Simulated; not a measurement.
# Breaking a chain at one bond: linear W chain

Runs of a linear W chain, by revPBE; each point is a run of its own. Spin–orbit coupling is left out. Both spins are treated alike. The vertical scale is logarithmic.

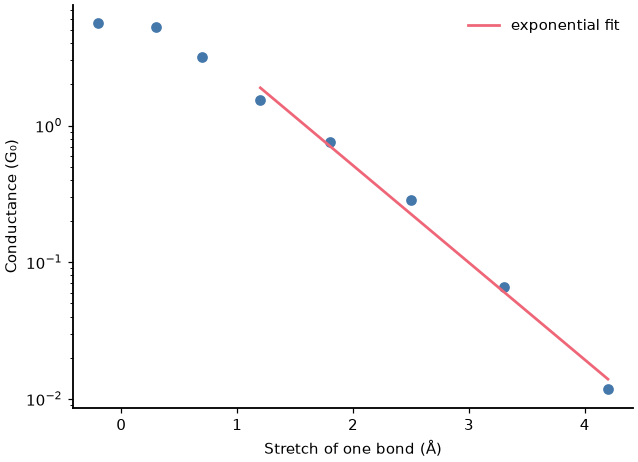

With the bond near its usual length the chain conducts 5.64 G₀; stretched by 4.2 Å it has 0.012 G₀ left. Beyond 0.9 Å of stretch the conductance falls by a factor e for every 0.61 Å, which is a decay of β = 1.64 per Å.

Values given without a source come from calculations.

Wall times in the study that this comes from, which may hold more runs than are used here (SCF, transmission and DOS, revPBE, W, 12 atoms, cutoff 420 eV), all on 4 threads of Arm Neoverse V1, shared host:

| k-mesh | runs | wall time |
| --- | --- | --- |
| 1×1×5 | 5 | 42 to 51 s each |
| 1×1×4 | 3 | 45 to 55 s each |
